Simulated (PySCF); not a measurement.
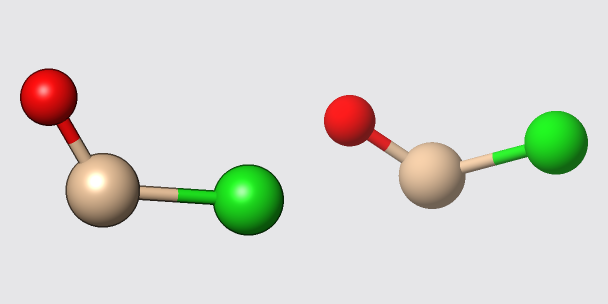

Two views of one molecule. Colours: silicon light orange, oxygen red, chlorine green.

Charge 0, doublet. Computed geometry: PBE0/def2-TZVP optimisation.

Count the atoms of each element.

Answer. SiClO, 3 atoms: 1 silicon, 1 chlorine and 1 oxygen.

Count the bonded pairs by element.

Answer. 1 O–Si, 1 Cl–Si. Sticks follow a distance rule.

Give the symmetry (Schoenflies symbol).

Answer. Cs.

More results for the same structure follow; atom numbers are the same in all pictures, views and colours differ.

## Geometry

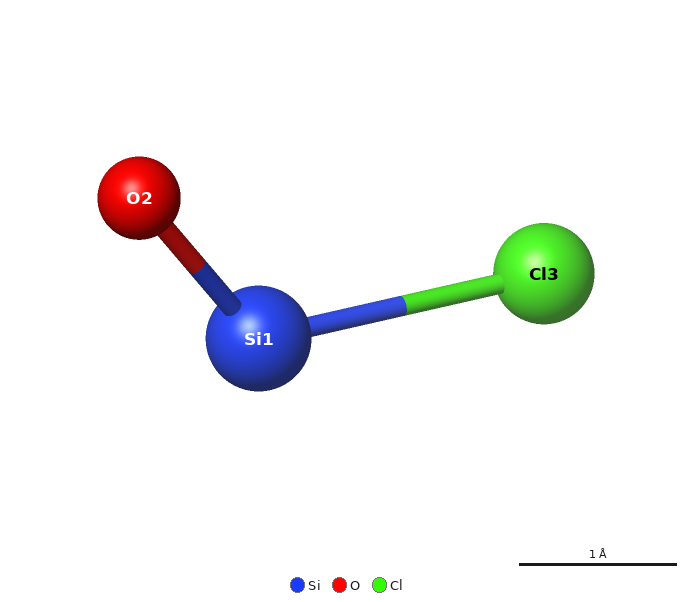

The atoms are numbered.

What is the geometry at Si1?

Answer. Si1 has 2 neighbours (O2 at 1.52, Cl3 at 2.05 Å); the arrangement is bent.

## Dipole moment

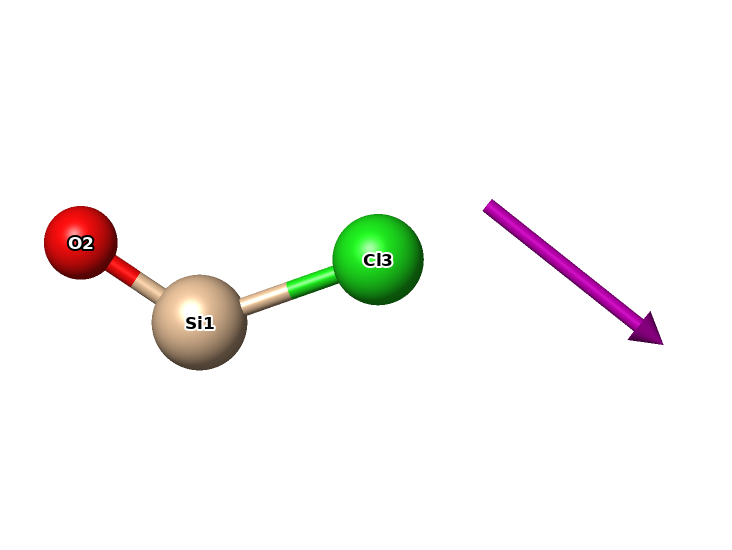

The arrow beside the molecule shows the direction of the dipole moment, from the negative to the positive end (its length means nothing). Method: UKS-based PBE0, Si def2-TZVP, O def2-TZVP, Cl def2-TZVP; non-relativistic; density fitting (PySCF 2.14.0).

Estimate the dipole moment.

Answer. 2.84 D; it points from the side of O2 to the side of Cl3 (the outermost atoms at the two ends).

## Vibrations

Harmonic vibrations computed with UKS-based PBE0, Si def2-TZVP, O def2-TZVP, Cl def2-TZVP; non-relativistic; density fitting (PySCF 2.14.0) at a stationary point of the same level.

How many vibrational modes are there, and where do they lie?

Answer. 3 modes: 238, 524, 1200 cm⁻¹.

## Spin distribution

The questions are on Mulliken spin populations. Level of theory: UKS-based PBE0, Si def2-TZVP, O def2-TZVP, Cl def2-TZVP; non-relativistic; density fitting (PySCF 2.14.0).

List the Mulliken spin populations.

```tsv
atom	value (e)
Si1	0.65
O2	0.21
Cl3	0.14
```

## Charges

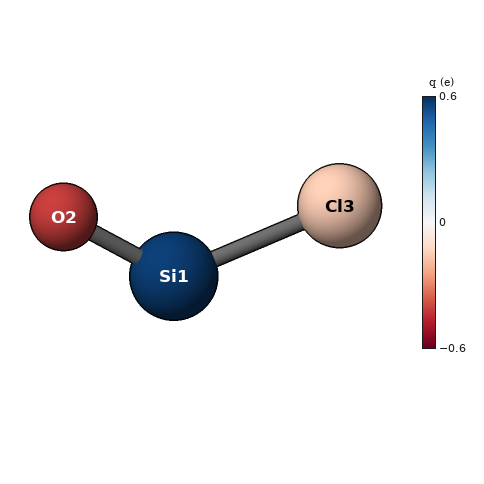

Atoms are coloured by their Mulliken charges. Level of theory: UKS-based PBE0, Si def2-TZVP, O def2-TZVP, Cl def2-TZVP; non-relativistic; density fitting (PySCF 2.14.0).

List the Mulliken charges.

| atom | value (e) |
| --- | --- |
| Si1 | 0.57 |
| O2 | −0.42 |
| Cl3 | −0.15 |

Mulliken values depend strongly on the basis set.

Timing: the PySCF run behind this (3 atoms in its input) took 27 s of wall time on 4 threads of Arm Neoverse V1. The host was shared, so the time is rough.
